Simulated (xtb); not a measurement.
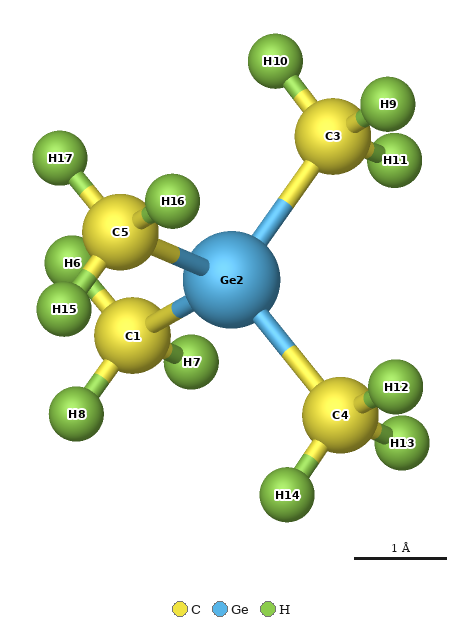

Fig. 1: The structure (ball-and-stick view, seen at a tilt; atoms are numbered from 1 in the order of the input). Sticks mark near contacts. Bond lengths as drawn: C–Ge 1.99 Å and C–H 1.09 Å.

# Frequency calculation, with input and output: C$_{4}$H$_{12}$Ge (part 1 of 2)

C$_{4}$H$_{12}$Ge, computed with GFN2-xTB (xtb 6.7.1 later snapshot).

The geometry was optimised with GFN2-xTB.

**Input file (coord)**
```
$coord
     -0.704773358179      1.377742625681     -3.421538121247  c
      0.000151178090      0.000056691784      0.000018897261  ge
      3.642749461396      0.438397563652      0.800695856265  c
     -0.867592161077     -3.652670523550      0.082713312475  c
     -2.070270558573      1.836568128740      2.538147849769  c
     -0.246023444165      3.376090207950     -3.511999310833  h
      0.408048562090      0.403796678310     -4.844539687613  h
     -2.687681878010      1.157192689676     -3.902700187100  h
      4.073418045198     -0.298463344123      2.667121657774  h
      4.164805200585      2.422817864383      0.763335970781  h
      4.813756049043     -0.554067699740     -0.561569912455  h
     -0.495920826886     -4.449095598774      1.937366120228  h
      0.240826697322     -4.697556789640     -1.292686052812  h
     -2.853297475572     -3.941439572654     -0.348087552156  h
     -4.072057442389      1.622859001306      2.139113281293  h
     -1.716986259574      1.116865934176      4.427363748341  h
     -1.629132892040      3.840887245563      2.527263027291  h
$end
```

**File xcontrol**
```
$hess
   step=0.01
$end
```

Run as:
```bash
xtb -I xcontrol --uhf 0 --hess -P 1 -- coord > coord.out 2> xtb.err
```

**Log**
```
* xtb version 6.7.1
   ID    Z sym.   atoms
    1    6 c      1, 3-5
    2   32 ge     2
    3    1 h      6-17

           -------------------------------------------------
          |                Calculation Setup                |
           -------------------------------------------------

          program call               : xtb -I xcontrol --uhf 0 --hess -P 1 -- coord
          coordinate file            : coord
          omp threads                :                     1

           -------------------------------------------------
          |                 G F N 2 - x T B                 |
           -------------------------------------------------

      * Hamiltonian:
        H0-scaling (s, p, d)           1.850000    2.230000    2.230000
        zeta-weighting                 0.500000
      * Dispersion:
        s8                             2.700000
        a1                             0.520000
        a2                             5.000000
        s9                             5.000000
      * Repulsion:
        kExp                           1.500000    1.000000
        rExp                           1.000000
      * Coulomb:
        alpha                          2.000000
        third order                    shell-resolved
        anisotropic                    true
        a3                             3.000000
        a5                             4.000000
        cn-shift                       1.200000
        cn-exp                         4.000000
        max-rad                        5.000000

          ...................................................
          :                      SETUP                      :
          :.................................................:
          :  # basis functions                  38          :
          :  # atomic orbitals                  37          :
          :  # shells                           23          :
          :  # electrons                        32          :
          :  max. iterations                   250          :
          :  Hamiltonian                  GFN2-xTB          :
          :  restarted?                      false          :
          :  GBSA solvation                  false          :
          :  PC potential                    false          :
          :  electronic temp.          300.0000000     K    :
          :  accuracy                    1.0000000          :
          :  -> integral cutoff          0.2500000E+02      :
          :  -> integral neglect         0.1000000E-07      :
          :  -> SCF convergence          0.1000000E-05 Eh   :
          :  -> wf. convergence          0.1000000E-03 e    :
          :  Broyden damping             0.4000000          :
          :  net charge                          0          :
          :  unpaired electrons                  0          :
          ...................................................

 iter      E             dE          RMSdq      gap      omega  full diag
   1    -16.5901156 -0.165901E+02  0.330E+00    8.85       0.0  T
   2    -16.3718727  0.218243E+00  0.330E+00    9.11       1.0  T
   3    -16.7910553 -0.419183E+00  0.124E+00    8.69       1.0  T
   4    -16.8099194 -0.188641E-01  0.577E-01    8.68       1.0  T
   5    -16.8159116 -0.599219E-02  0.966E-02    8.65       1.0  T
   6    -16.8159385 -0.269431E-04  0.438E-02    8.65       1.0  T
   7    -16.8159636 -0.250277E-04  0.539E-03    8.64       4.5  T
   8    -16.8159640 -0.410082E-06  0.398E-04    8.64      60.9  T
   9    -16.8159640 -0.165776E-08  0.110E-04    8.64     219.8  T

   *** convergence criteria satisfied after 9 iterations ***

         #    Occupation            Energy/Eh            Energy/eV
      -------------------------------------------------------------
         1        2.0000           -0.6258510             -17.0303
       ...           ...                  ...                  ...
        10        2.0000           -0.4615478             -12.5594
        11        2.0000           -0.4566119             -12.4250
        12        2.0000           -0.4566101             -12.4250
        13        2.0000           -0.4566056             -12.4249
        14        2.0000           -0.3983154             -10.8387
        15        2.0000           -0.3982987             -10.8383
        16        2.0000           -0.3982974             -10.8382 (HOMO)
        17                         -0.0807175              -2.1964 (LUMO)
        18                         -0.0153125              -0.4167
        19                         -0.0152963              -0.4162
        20                         -0.0151729              -0.4129
        21                          0.1717564               4.6737
       ...                                ...                  ...
        37                          1.0476950              28.5092
      -------------------------------------------------------------
                  HL-Gap            0.3175799 Eh            8.6418 eV
             Fermi-level           -0.2395074 Eh           -6.5173 eV

 SCC (total)                   0 d,  0 h,  0 min,  0.007 sec
 SCC setup                      ...        0 min,  0.000 sec (  1.207%)
 Dispersion                     ...        0 min,  0.000 sec (  0.971%)
 classical contributions        ...        0 min,  0.000 sec (  0.221%)
 integral evaluation            ...        0 min,  0.001 sec ( 13.712%)
 iterations                     ...        0 min,  0.003 sec ( 50.493%)
 molecular gradient             ...        0 min,  0.002 sec ( 31.394%)
 printout                       ...        0 min,  0.000 sec (  1.811%)

         :::::::::::::::::::::::::::::::::::::::::::::::::::::
         ::                     SUMMARY                     ::
         :::::::::::::::::::::::::::::::::::::::::::::::::::::
         :: total energy             -16.582884821031 Eh    ::
         :: gradient norm              0.000045310776 Eh/a0 ::
         :: HOMO-LUMO gap              8.641788494706 eV    ::
         ::.................................................::
         :: SCC energy               -16.815899201259 Eh    ::
         :: -> isotropic ES            0.004218444579 Eh    ::
         :: -> anisotropic ES          0.005833262427 Eh    ::
         :: -> anisotropic XC          0.010050318491 Eh    ::
         :: -> dispersion             -0.009530044038 Eh    ::
         :: repulsion energy           0.233014380229 Eh    ::
         :: add. restraining           0.000000000000 Eh    ::
         :: total charge              -0.000000000000 e     ::
         :::::::::::::::::::::::::::::::::::::::::::::::::::::

           -------------------------------------------------
          |                Numerical Hessian                |
           -------------------------------------------------
step length          :   0.01000
SCC accuracy         :   0.30000
Hessian scale factor :   1.00000
frozen atoms in %    :   0.00000    0
RMS gradient         :   0.00005
estimated CPU  time      0.01 min

writing file <hessian>, containing the non-mass-weighted Hessian matrix in atomic units (Eₕ/Bohr²).

 projected vibrational frequencies (cm⁻¹)
eigval :       -0.00    -0.00    -0.00     0.00     0.00     0.00
eigval :       91.37   111.19   111.36   111.73   151.97   152.03
eigval :      165.87   165.91   165.95   518.71   582.06   582.09
eigval :      582.14   709.00   709.04   709.07   801.64   801.66
eigval :      805.22   805.28   805.31  1325.15  1325.19  1325.23
eigval :     1331.40  1466.15  1466.18  1466.21  1469.83  1469.85
eigval :     1476.32  1476.34  1476.36  3020.21  3020.30  3020.36
eigval :     3023.28  3024.70  3024.75  3024.88  3025.85  3025.99
eigval :     3029.35  3029.44  3029.54
           -------------------------------------------------
          |                Property Printout                |
           -------------------------------------------------

    * Orbital Energies and Occupations

         #    Occupation            Energy/Eh            Energy/eV
      -------------------------------------------------------------
         1        2.0000           -0.6258504             -17.0303
       ...           ...                  ...                  ...
         4        2.0000           -0.5681209             -15.4594
         5        2.0000           -0.5456468             -14.8478
         6        2.0000           -0.4683638             -12.7448
         7        2.0000           -0.4683555             -12.7446
         8        2.0000           -0.4683524             -12.7445
         9        2.0000           -0.4615627             -12.5598
        10        2.0000           -0.4615480             -12.5594
        11        2.0000           -0.4566121             -12.4250
        12        2.0000           -0.4566103             -12.4250
        13        2.0000           -0.4566059             -12.4249
        14        2.0000           -0.3983154             -10.8387
        15        2.0000           -0.3982988             -10.8383
        16        2.0000           -0.3982975             -10.8382 (HOMO)
        17                         -0.0807175              -2.1964 (LUMO)
        18                         -0.0153121              -0.4167
        19                         -0.0152960              -0.4162
        20                         -0.0151726              -0.4129
        21                          0.1717561               4.6737
        22                          0.1717608               4.6738
        23                          0.1717743               4.6742
        24                          0.1901670               5.1747
        25                          0.2024969               5.5102
        26                          0.2025257               5.5110
        27                          0.2025324               5.5112
       ...                                ...                  ...
        37                          1.0476955              28.5092
      -------------------------------------------------------------
                  HL-Gap            0.3175799 Eh            8.6418 eV
             Fermi-level           -0.2395075 Eh           -6.5173 eV

     #   Z          covCN         q      C6AA      α(0)
     1   6          3.659    -0.154    23.802     7.001
     2  32          3.535     0.156   170.188    23.501
     3   6          3.659    -0.154    23.802     7.001
     4   6          3.659    -0.154    23.802     7.001
     5   6          3.659    -0.154    23.802     7.001
     6   1          0.925     0.038     2.472     2.459
     7   1          0.925     0.038     2.472     2.459
     8   1          0.925     0.038     2.472     2.459
     9   1          0.925     0.038     2.472     2.459
    10   1          0.925     0.038     2.472     2.459
    11   1          0.925     0.038     2.472     2.459
    12   1          0.925     0.038     2.472     2.459
    13   1          0.925     0.038     2.472     2.459
    14   1          0.925     0.038     2.472     2.459
    15   1          0.925     0.038     2.472     2.459
    16   1          0.925     0.038     2.472     2.459
    17   1          0.925     0.038     2.472     2.459

 Mol. C6AA /au·bohr⁶  :       2623.037660
 Mol. C8AA /au·bohr⁸  :      86564.433822
 Mol. α(0) /au        :         81.010357

Wiberg/Mayer (AO) data.
largest (>0.10) Wiberg bond orders for each atom

 ---------------------------------------------------------------------------
     #   Z sym  total        # sym  WBO       # sym  WBO       # sym  WBO
```

Run time: the xtb run behind this (17 atoms in its input) needed 0.63 s (wall time) on one thread of Arm Neoverse V1. The host was shared with other jobs, which can slow a run.
